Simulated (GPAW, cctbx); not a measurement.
# How far are the atoms of CsPbCl3 from free atoms?

Question: by how much does bonding change the X-ray structure factors of CsPbCl3, how firmly does DFT give the change, and what does a routine refinement make of it?

The structure was built from the perovskite structure type, with a starting volume within about 10 % of a database entry's, and then relaxed; it need not be the stable form. All numbers below are calculated.

**1. Relax the structure**

The density hangs on the geometry, so cell and atoms are relaxed first, with the symmetry held. The cutoff is set higher than for the density because stress converges slowly with plane waves.

Settings: GPAW 26.7.0, PBE, 570 eV, 3×3×3 k-points, Fermi–Dirac width 0.05 eV, BFGS to 0.03 eV/Å.

```text
cell
1.0
     5.547714454    0.000000000    0.000000000
     0.000000000    5.547714454    0.000000000
     0.000000000    0.000000000    5.547714454
Cs Pb Cl
1 1 3
Direct
0.000000000 0.000000000 0.000000000
0.500000000 0.500000000 0.500000000
0.000000000 0.500000000 0.500000000
0.500000000 0.000000000 0.500000000
0.500000000 0.500000000 0.000000000
```

```console
$ OMP_NUM_THREADS=1 mpirun -n 4 gpaw python run.py > gpaw.log
```

```text
BFGS:    0      -17.674759        0.482493
BFGS:    1      -17.684762        0.456545
BFGS:    2      -17.778653        0.036442
BFGS:    3      -17.780286        0.004453
cell  5.7038 5.7038 5.7038  90.00 90.00 90.00
volume 185.559 A^3, largest force 0.000 eV/A, largest stress 0.02 GPa
```

After 3 steps the volume has changed by +8.7 % and the energy by -0.106 eV; the largest stress left is 0.02 GPa. It took 16 s on 4 cores of Arm Neoverse V2 (shared host), peak memory 0.97 GiB.

Relaxed structure: Pm-3m (no. 221), a = 5.7038 Å, b = 5.7038 Å, c = 5.7038 Å, α = 90.00°, β = 90.00°, γ = 90.00°.

| atom | mult. | x | y | z |
| --- | --- | --- | --- | --- |
| Pb1 | 1 | 1/2 | 1/2 | 1/2 |
| Cs1 | 1 | 0 | 0 | 0 |
| Cl1 | 3 | 0 | 1/2 | 1/2 |

**2. The all-electron density**

X-rays see the whole electron density, so the PAW density is rebuilt with its core regions. Subtracting spherical free atoms from the same code cancels the cores and leaves the deformation density Δρ, the part due to bonding.

Settings: PBE, 450 eV, 4×4×4 k-points, Fermi–Dirac width 0.05 eV; primitive cell of 5 atoms.

```console
$ OMP_NUM_THREADS=1 mpirun -n 4 gpaw python run.py > gpaw.log
```

```text
|iter:   1|       0s |  -18.429127 | -0.18 |       |
|iter:   2|       0s |  -18.268189 | -1.82 | -1.22 |
|iter:   3|       0s |  -17.602660 | -1.25 | -1.27 |
...
|iter:   7|       2s |  -17.608485c| -6.27 | -3.55 |
|iter:   8|       3s |  -17.608487c| -7.15 | -4.09c|
|iter:   9|       3s |  -17.608487c| -7.55c| -5.01c|
```

```text
grid (56, 56, 56)  electrons 188.000  moved by bonding 1.018 e
deformation density beyond 0.5 A of the nuclei: max 0.051, min -0.038 e/A^3
atom        x       y       z   Voronoi charge  moment
Pb1    0.5000  0.5000  0.5000      0.432       0.00
Cs2    0.0000  0.0000  0.0000      0.224       0.00
Cl3    0.0000  0.5000  0.5000     -0.219       0.00
Cl4    0.5000  0.0000  0.5000     -0.219       0.00
Cl5    0.5000  0.5000  0.0000     -0.219       0.00
mean inner potential of superposed free atoms 11.205 V
total magnetic moment 0.000 muB
```

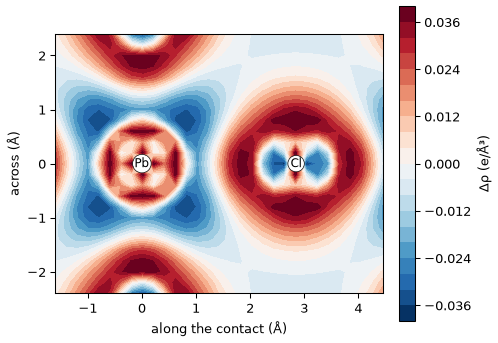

Deformation density in a plane through the shortest contact of the Pb atom at the origin; red gains electrons, blue loses them.

Cl gains most (-0.22 e) and Pb loses most (+0.43 e); Cl is the most electronegative element, but the order of the others doesn't follow electronegativity. Such charges fall far short of formal ones, since overlapping free atoms already put density on their neighbours. Along the shortest contact from the Pb atom at the map's origin, Pb–Cl at 2.85 Å, Δρ is +0.01 e/Å³ at the midpoint and highest, +0.04, 0.58 Å from Pb (points within 0.5 Å of a nucleus left out): little piles up between the atoms. Point values carry grid noise of about 0.01 e/Å³. The run needed 9 iterations, 7.4 s.

**3. From the density to structure factors**

The Fourier components of Δρ, added to those of the free atoms, give the static X-ray structure factors; the Mott–Bethe relation turns them into the Fourier components V of the potential that fast electrons feel.

```text
static structure factors of the conventional cell: F in electrons, V (Mott-Bethe) in volts
   h  k  l      d  |F| table  |F| free   |F| DFT   change   |V| free  |V| DFT  change %
   0  1  0  5.7038    42.733    42.593    42.638    0.045     1.131    1.095     -3.2
   0  1  1  4.0332   110.332   110.291   109.958   -0.333     3.901    4.035      3.4
   1  1  1  3.2931    14.284    14.366    14.929    0.563     2.581    2.430     -5.8
   0  2  0  2.8519   155.405   155.415   155.821    0.406     6.546    6.465     -1.2
   0  2  1  2.5508    37.814    37.778    37.900    0.122     1.000    0.980     -2.0
   1  2  1  2.3286    99.693    99.678    99.750    0.072     2.722    2.712     -0.4
   0  2  2  2.0166   138.566   138.650   138.628   -0.022     4.957    4.959      0.0
   1  2  2  1.9013    34.907    34.879    34.886    0.007     0.814    0.814     -0.1
   0  3  0  1.9013    34.907    34.879    34.966    0.087     0.814    0.807     -1.0
   0  3  1  1.8037    92.524    92.526    92.637    0.111     2.208    2.199     -0.4
   1  3  1  1.7198     5.242     5.343     5.155   -0.189     1.363    1.377      1.0
   2  2  2  1.6465   127.672   127.746   127.623   -0.123     4.035    4.043      0.2
   0  3  2  1.5819    32.752    32.741    32.744    0.003     0.696    0.696     -0.0
   1  3  2  1.5244    87.061    87.045    87.080    0.035     1.892    1.890     -0.1
```

The largest X-ray change is +0.56 e on 111, 3.9 % of |F|. For electrons V goes as (Z − F)/g², and among components above 0.1 V the largest relative change is this: |V| of 111 moves by -5.8 % (2.58 to 2.43 V) against +3.9 % in |F|. The tabulated Hartree–Fock atoms differ from the free DFT atoms by up to 0.14 e, so the choice of reference atom matters too.

**4. Which functional?**

The same geometry is run with other functionals, to see whether the bonding signal is larger than the spread between approximations. Free atoms are LDA for LDA and PBE otherwise. Any other changed setting is in the row's label.

```
   run  ΔF 111 (e)  ΔF 020 (e)  ΔF 011 (e)  q(Cl) (e)  moved (e)   time
   PBE      +0.563      +0.406      -0.333     -0.219      1.018  7.4 s
   LDA      +0.499      +0.332      -0.323     -0.209      0.923  6.9 s
revPBE      +0.606      +0.453      -0.334     -0.225      1.115  7.8 s
```

At the base's settings ΔF(111) spans +0.499 to +0.606 e, a spread of 19 % of the PBE value; over the three listed reflections the spread is at most 30 %, so the sign holds and the size hangs on the functional. Times are from shared hosts.

**5. Refining ordinary atoms against data with bonding**

Routine crystallography fits spherical atoms. To see the bias, intensities are simulated from tabulated atoms plus the DFT change ΔF, so that bonding alone can misfit (6234 reflections of the full sphere, merged to the counts below, to 0.5 Å, 0.5 % proportional noise plus counting noise, assumed isotropic U as listed, Δρ smeared by the mean U) and refined with cctbx over different ranges.

| range | data | R1 | GooF | U Pb1 (true 0.0042) | U Cs1 (true 0.005) | U Cl1 (true 0.0075) | largest shift (Å) | Δρ max, min (e/Å³) |
| --- | --- | --- | --- | --- | --- | --- | --- | --- |
| all data | 200 | 0.0018 | 1.13 | 0.0042 | 0.0050 | 0.0075 | 0.0000 | 0.15, -0.14 |
| low resolution, d > 0.84 | 54 | 0.0018 | 1.49 | 0.0042 | 0.0050 | 0.0076 | 0.0000 | 0.07, -0.06 |
| high order, d < 0.75 | 129 | 0.0017 | 0.95 | 0.0042 | 0.0050 | 0.0075 | 0.0000 | 0.13, -0.08 |
| occupancies free, d > 0.7 | 85 | 0.0018 | 1.33 | 0.0042 | 0.0050 | 0.0076 | 0.0000 | 0.08, -0.09 |

With all data GooF is 1.13, diluted by the many high-angle data; the misfit shows at low resolution; the top residual peak lies 0.71 Å from Cs and 3.57 Å from Cl. No U is off by more than 3 s.u. at low resolution. Symmetry fixes every coordinate, so the shifts are zero by construction. With Pb1 held at 1 and the scale free, the other occupancies refine to Cs1 0.999(0.001) and Cl1 1.001(0.002), within three s.u. of full.

**6. Answer**

Bonding moves 1.02 e in the primitive cell of CsPbCl3 and changes the structure factors of the conventional cell in the table above by at most 0.56 e (111, 3.9 %). The shortest bond, Pb–Cl, has Δρ = +0.01 e/Å³ at its midpoint. At the base's settings ΔF(111) spans +0.499 to +0.606 e, a spread of 19 % of the PBE value; over the three listed reflections the spread is at most 30 %, so the sign holds and the size hangs on the functional. With all data GooF is 1.13, diluted by the many high-angle data. Limits: static density, frozen cores, no spin–orbit coupling.

[Outputs are excerpts: Python notices, other lines and further rows are left out; steps that failed or that the build refused (PBEsol, TPSS) are not shown.]

[Logs are printed without paths, hosts, clocks, repeated set-up lines and the standing remarks that a program may print on its own settings, such as how far it seeks lower states.]
